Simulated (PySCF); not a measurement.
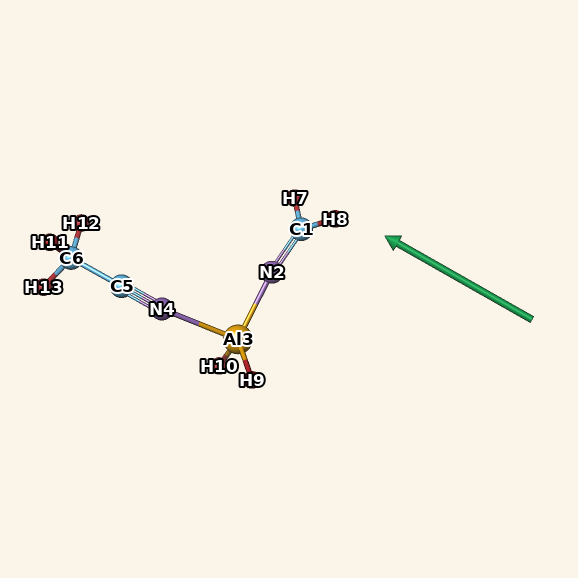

The arrow beside the molecule shows the direction of the dipole moment, from the negative to the positive end (its length means nothing). The geometry was computed by an optimisation with GFN2-xTB. No frequency run is at hand to confirm it as a minimum. Properties computed with B3LYP/pcJ-1, gas phase (PySCF 2.14.0).

Question: How large is the dipole moment?

Answer: 7.88 D; it points from the side of H9 to the side of H11 (the outermost atoms at the two ends).

The geometry is semi-empirical. Around Al such bond lengths and angles can be off by a tenth of an ångström or more and by several degrees, and values that hang on the shape move with them.

Time and hardware: the B3LYP/pcJ-1 indirect spin-spin coupling run behind this (13 atoms in its input) needed 71 s of wall time on one thread of Arm Neoverse N1, with a peak memory of 1 GiB. The host was shared, so the time is rough.
